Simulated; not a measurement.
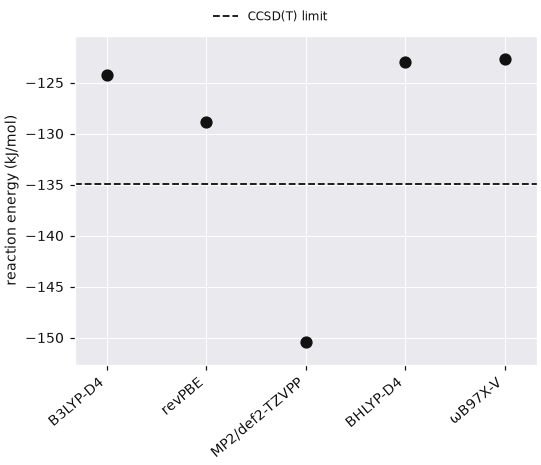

Electronic reaction energy of CHClF₄Si (F[SiH](Cl)C(F)(F)F) + CH₅BS (BCS) → CH₅BClFSSi (BCS[SiH](F)Cl) + CHF₃ (FC(F)F) (SMILES in brackets) at several levels (functionals in def2-TZVPP unless a basis is named), isolated molecules at PBE0-D4 triple-zeta geometries, minima by their frequencies, no zero-point or thermal terms. The line is frozen-core CCSD(T) at the basis limit (MP2 extrapolated from triple and quadruple zeta, plus CCSD(T) less MP2 in a smaller set). No dispersion term is added to revPBE. The distance of MP2/def2-TZVPP to the limit includes basis error.

### What range do the values span, the line included?

From −150.5 kJ/mol (MP2/def2-TZVPP) to −122.6 kJ/mol (ωB97X-V).

### What do zero-point energy and temperature add?

Zero-point change 18.0 kJ/mol; at 298.15 K and 1 bar the CCSD(T) limit plus thermal terms gives an enthalpy of reaction of −121.1 and a free energy of −107.7 kJ/mol (harmonic PBE0-D4 modes, ideal gas).

Note: one conformer of each flexible molecule.
